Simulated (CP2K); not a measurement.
Consider trioxane at its PBE geometry (Å).

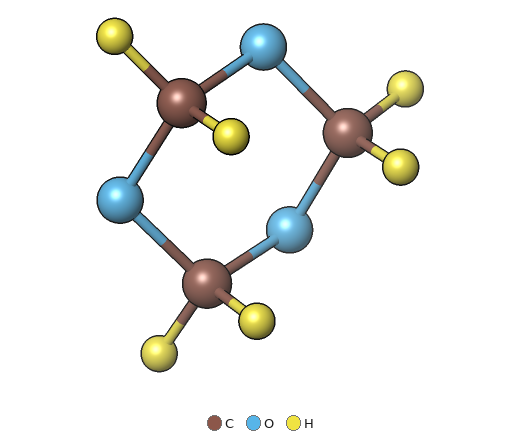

The molecule (carbon brown, oxygen blue, hydrogen yellow).

```xyz
12

C     1.2808   -0.0076    0.3878
O     0.4108    0.9094    1.0473
C    -0.7816    1.0516    0.2879
O    -1.4331   -0.2007    0.1240
C    -0.5387   -1.1072   -0.5213
O     0.6697   -1.2847    0.2179
H     2.1597   -0.1449    1.0252
H     1.5638    0.4008   -0.6057
H    -0.5414    1.4822   -0.7077
H    -1.4555    1.7046    0.8512
H    -0.2960   -0.7245   -1.5351
H    -1.0386   -2.0790   -0.5713
```

Method: CP2K XAS_TDP, all-electron GAPW, PBEh(45%), aug-cc-pVDZ, TDA, GW2X-corrected core level, no relativity.

Question: Predict the bright core excitations at the O K edge.

Leading lines: O2 536.99 eV. The leading line of an atom is its first one with 35 % of the strongest within 2.5 eV of its lowest line over the strength cut. Core ionisation energies at this level: O2 538.67 eV.

The first six lines of each atom with a strength over 0.0015:

```csv
atom,energy (eV),states,"strength, one atom",above the computed threshold
"O2 (bonded to 2 C), 3 alike",536.99,1,0.0153,
,537.63,1,0.0116,
,537.68,1,0.0019,
,537.93,1,0.0057,
,538.36,1,0.0085,
,538.45,1,0.0133,
```

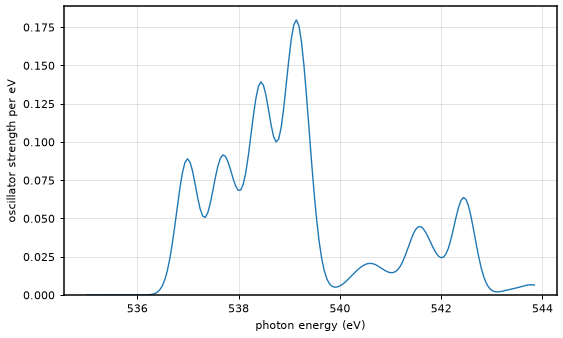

All atoms added, broadened by 0.5 eV.

Lines are vertical, at one geometry, with no vibrational structure. GW2X ionisation energies and lines can be off by 1 to 2 eV either way, and a good line position may hide errors that cancel. These values hold no scalar relativity, about 0.4 eV for O 1s. Rydberg lines, and the discretised continuum above threshold, depend on the basis and the box.

Measured cost: 20 s on 2 threads of Arm Neoverse V2, shared host (CP2K, core-level spectrum, PBEh(45%), all-electron, C3H6O3, 12 atoms, basis aug-cc-pVDZ).

[Banner, clock and machine lines of the logs are left out without a mark of their own.]

[Logs are printed without paths, hosts, clocks, repeated set-up lines and the standing remarks that a program may print on its own settings, such as how far it seeks lower states.]

[Hosts, paths, dates, database ids (printed as entryN), source tags and the programs' standing remarks are cut or masked in the printed files.]
